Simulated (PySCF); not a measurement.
C2H4O2Si: NMR shielding calculation

- system: C2H4O2Si, SMILES O=C[SiH2]C=O
- method: GIAO PBE/pcseg-1 NMR shielding, non-relativistic, gas phase (PySCF 2.14.0)

The geometry comes from this level: GFN2-xTB. It belongs to a series of runs on one base structure; here: PBE/pcseg-1; level_shift 0.1. Figures and captions count atoms from 1; the log counts them from 0 in places.

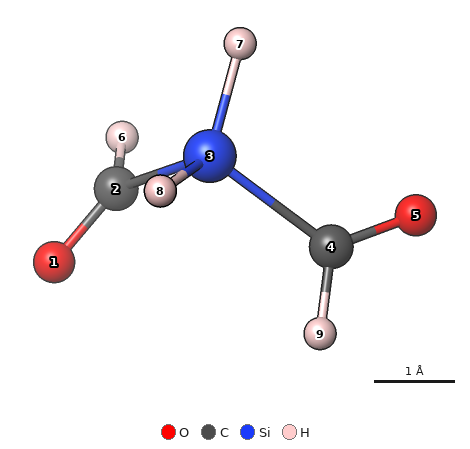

The structure as given in the input (ball-and-stick view, seen at a tilt; atoms are numbered from 1 in the order of the input). Bond lengths as drawn: C–H 1.11 Å, C–O 1.20 Å, C–Si 1.92 to 1.93 Å and H–Si 1.46 Å.

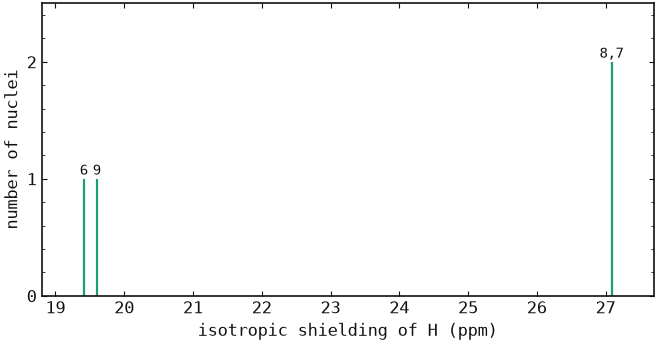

Isotropic shieldings of the hydrogen nuclei in this fixed geometry, labelled by atom number; shielding grows to the right, so chemical shift grows to the left. The least shielded is H6 (19.4 ppm), the most shielded H7 (27.1 ppm).

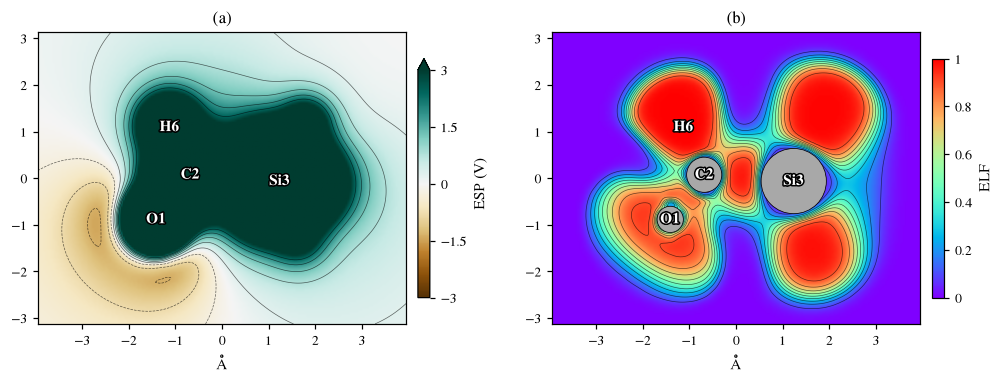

(a) molecular electrostatic potential; (b) electron localisation function on the plane of atoms O1, C2 and Si3. Grey discs, where drawn, cover atomic cores. Atoms in the plane: O, C, Si and H. C–O (1.20 Å): the ELF peaks at about 0.85 between the atoms (a double or triple bond). C–Si (1.93 Å): the ELF peaks at about 0.95 between the atoms, which marks localised, shared-pair bonding.

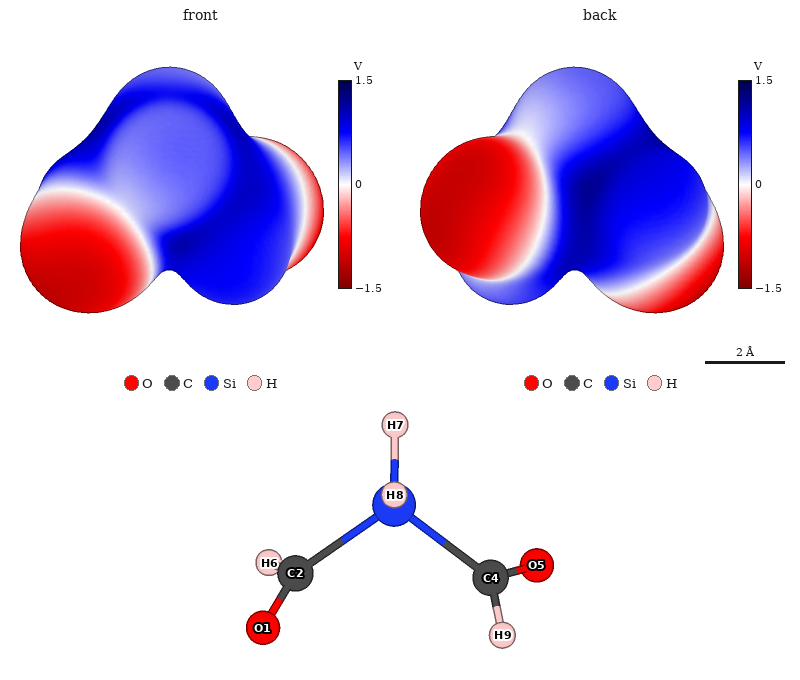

The molecular electrostatic potential painted on the density surface at 0.001 e/bohr³, seen face on and from behind; red is negative and blue positive. The bare structure is drawn below in the same view. A positive charge is drawn to the negative regions and a negative charge to the positive ones.

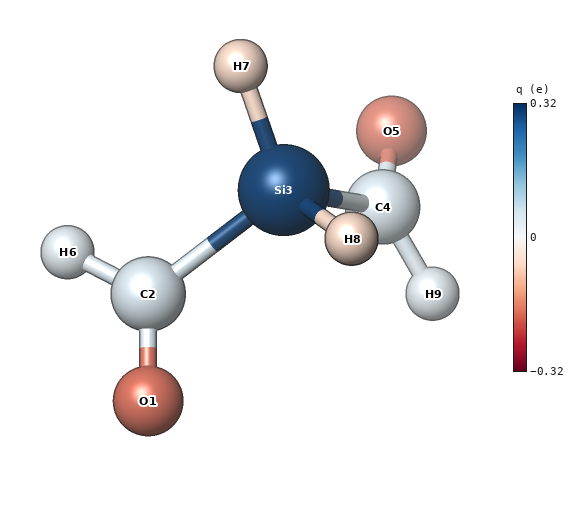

Hirshfeld charges, as the colour of each atom (ball-and-stick view, seen at a tilt; atoms are numbered from 1 in the order of the input). By element: O −0.18, C +0.05, Si +0.30 and H −0.06 to +0.04 e.

The input and output of the run follow.

### The input
```
{"job": {"kind": "nmr", "xc": "PBE", "basis": "pcseg-1", "pop": true, "scf": {"level_shift": 0.1}}, "charge": 0, "multiplicity": 1}
O     -1.789589    -1.274351     0.904600
C     -1.398723    -0.680626    -0.066197
Si    -0.148662     0.781005     0.023544
C      1.554727    -0.113536     0.019127
O      2.294542    -0.152527    -0.928600
H     -1.749126    -0.994709    -1.072652
H     -0.300982     1.609435    -1.166519
H     -0.291626     1.465750     1.303521
H      1.843001    -0.634448     0.957997
```

The first line tells a small driver script what to run in PySCF; the rest is the geometry in Å.

Run as:
```bash
OMP_NUM_THREADS=1 python <driver script> task.json out
```

### Output
```
final grid: 78248 points
cycle   1  E = -517.8252208129  dE =  6.479e-01  |g| = 1.027e+00  |ddm| = 3.147e+00
cycle   2  E = -516.7122906014  dE =  1.113e+00  |g| = 2.564e+00  |ddm| = 2.969e+00
cycle   3  E = -517.9918508649  dE = -1.280e+00  |g| = 4.882e-01  |ddm| = 1.697e+00
cycle   4  E = -518.0453120307  dE = -5.346e-02  |g| = 7.628e-02  |ddm| = 4.742e-01
cycle   5  E = -518.0468553237  dE = -1.543e-03  |g| = 1.872e-02  |ddm| = 8.962e-02
cycle   6  E = -518.0469330731  dE = -7.775e-05  |g| = 6.940e-03  |ddm| = 1.970e-02
cycle   7  E = -518.0469426440  dE = -9.571e-06  |g| = 2.396e-03  |ddm| = 6.195e-03
cycle   8  E = -518.0469436792  dE = -1.035e-06  |g| = 1.081e-03  |ddm| = 1.929e-03
cycle   9  E = -518.0469439211  dE = -2.419e-07  |g| = 1.656e-04  |ddm| = 8.184e-04
cycle  10  E = -518.0469439310  dE = -9.851e-09  |g| = 4.308e-05  |ddm| = 3.183e-04
cycle  11  E = -518.0469439314  dE = -4.457e-10  |g| = 1.353e-05  |ddm| = 6.081e-05
level shift removed, Fock matrix diagonalised once more
converged SCF energy = -518.0469439314

GIAO shielding tensors (ppm)
atom      isotropic    diamagn.    paramagn.     s11        s22        s33       span
  0 O     -548.016     397.252    -945.268  -1553.337   -461.375    370.665   1924.003
  1 C      -39.049     251.798    -290.847   -142.079    -66.928     91.860    233.939
  2 Si     403.149     884.130    -480.981    368.221    405.771    435.456     67.234
  3 C      -38.557     251.587    -290.144   -139.230    -66.758     90.317    229.547
  4 O     -538.427     396.606    -935.033  -1519.383   -461.532    365.633   1885.016
  5 H       19.412      27.908      -8.496     14.961     19.629     23.645      8.684
  6 H       27.096      29.735      -2.638     24.855     25.828     30.606      5.751
  7 H       27.075      29.652      -2.577     24.674     26.107     30.445      5.771
  8 H       19.600      28.159      -8.559     15.251     19.742     23.807      8.557
```

### Summary

| quantity | value |
| --- | --- |
| outcome | converged |
| total energy | −518.046944 hartree |
| HOMO | −5.62 eV |
| LUMO | −3.33 eV |
| dipole moment | 1.40 D |
| isotropic shielding, O | −548.0 to −538.4 ppm |
| isotropic shielding, C | −39.0 to −38.6 ppm |
| isotropic shielding, Si | 403.1 ppm |
| isotropic shielding, H | 19.4 to 27.1 ppm |
| hardware | 1 CPU thread, shared host |
| wall time | 10 s |
| peak memory | 0.39 GiB |

### Remarks

Settings chosen away from the usual ones: PBE/pcseg-1; level_shift 0.1.

Hardware: one thread of Arm Neoverse V2. The machine was shared with other jobs.
